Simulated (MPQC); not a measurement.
**[BH4]− (SMILES [H][B-]([H])([H])[H]), run twice**

Aim: energy and gradient of [BH4]− at UPBE/4-31G (Cartesian functions).

Program for the calculation: MPQC 2.3.1.

6 further runs of the same task are left out: 5 that didn't finish, 1 set aside as unsound or not needed.

## Step 1: The system as given

[BH4]−: 5 atoms, total charge -1, spin state singlet. SMILES: `[H][B-]([H])([H])[H]`. The coordinates come from a GFN2-xTB relaxation.

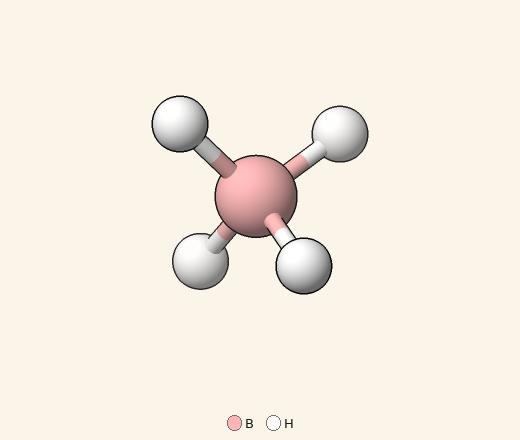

Viewed from a chosen angle; boron pink, hydrogen white.

## Step 2: First attempt

Input file run.in:

```
% job: BH4
checkpoint: no
gradient: yes
symmetry: c1
memory: 1000000000
method: UKS (xc = PBE grid = medium)
basis: 4-1G
molecule: (bohr)
  B      0.00000000    -0.00035905    -0.00009449
  H      0.02244995    -0.03889056     2.32270017
  H      2.18197227     0.02237436    -0.79521565
  H     -1.11040307     1.90448489    -0.73238226
  H     -1.09401915    -1.88760963    -0.79498888
charge: -1
```

Command:

```
$ mpqc -o run.out run.in
```

Log:

```text
MPQC: Massively Parallel Quantum Chemistry
                                   Version 2.3.1

  Using IntegralV3 by default for molecular integrals evaluation

  GaussianBasisSet::count_shells_ couldn't find ":basis:boron:4-1G":
  PrefixKeyVal: error: "The keyword was not found."
    prefix:
      "basis"
    keyval:
    ParsedKeyVal: error: "The keyword was not found."
ERROR: EXCEPTION RAISED:
GaussianBasisSet::count_shells_ -- couldn't find the basis set
terminate called after throwing an instance of 'std::runtime_error'
```

Wall time 0.47 s (1 thread of Intel Xeon at 2.50GHz (Skylake/Cascade Lake), shared host).

## Step 3: Diagnosis

The program refused the input.

The telling line is `GaussianBasisSet::count_shells_ -- couldn't find the basis set`. Cause: the input names a basis that the program doesn't know. To mend it: basis set 4-31G in place of 4-1G.

## Step 4: Try two

Input file input.in:

```
% BH4
basis: 4-31G
charge: -1
checkpoint: no
gradient: yes
molecule: (bohr)
  B      0.00000000    -0.00035905    -0.00009449
  H      0.02244995    -0.03889056     2.32270017
  H      2.18197227     0.02237436    -0.79521565
  H     -1.11040307     1.90448489    -0.73238226
  H     -1.09401915    -1.88760963    -0.79498888
symmetry: c1
optimize: no
memory: 1000000000
method: UKS (xc = PBE grid = medium)
```

Command:

```
$ mpqc input.in > input.out
```

Log:

```text
MPQC: Massively Parallel Quantum Chemistry
[...]
      USCF::init: total charge = -1
[...]
      iter     1 energy =  -26.0908140773 delta = 4.63694e-01
[...]
  Integrated electron density error = -0.000649072097
  iter     1 energy =  -27.0357424708 delta = 1.99042e-01
  Integrated electron density error = -0.000553314911
  iter     2 energy =  -27.1382601978 delta = 5.48829e-02
[...]
  Integrated electron density error = 0.000001976399
  iter    19 energy =  -27.1408892800 delta = 1.63192e-07
  Integrated electron density error = 0.000001976398
  iter    20 energy =  -27.1408892800 delta = 6.36229e-08
  Integrated electron density error = 0.000001976398
  iter    21 energy =  -27.1408892800 delta = 1.46658e-08
[...]
  <S^2>      = -0.000000
  total scf energy =  -27.1408892800
[...]
  Integrated electron density error = 0.000001976834
  Total Gradient:
[...]
Value of the MolecularEnergy:  -27.1408892800
  Gradient of the MolecularEnergy:
      1    0.0000100673
      2   -0.0002374390
      3   -0.0001287099
      4   -0.0000620983
      5    0.0000978011
      6   -0.0063619136
      7   -0.0061276802
      8   -0.0000571087
      9    0.0022233200
     10    0.0030440302
     11   -0.0052145995
     12    0.0019912399
[...]
        symmetry = c1
[...]
        nbasis = 17
[...]
      nalpha = 5
      nbeta = 5
[...]
```

Run time: 7.2 s. Hardware: 1 thread of Intel Xeon at 2.50GHz (Skylake/Cascade Lake), shared host.

## Step 5: Summary of results

At UPBE/4-31G (Cartesian functions):

```
                quantity         value
            total energy  -27.14089 Eh
largest force on an atom    0.342 eV/Å
```

**Reading.** The largest force is 0.34 eV/Å: the shape isn't a stationary point for this species at this level.
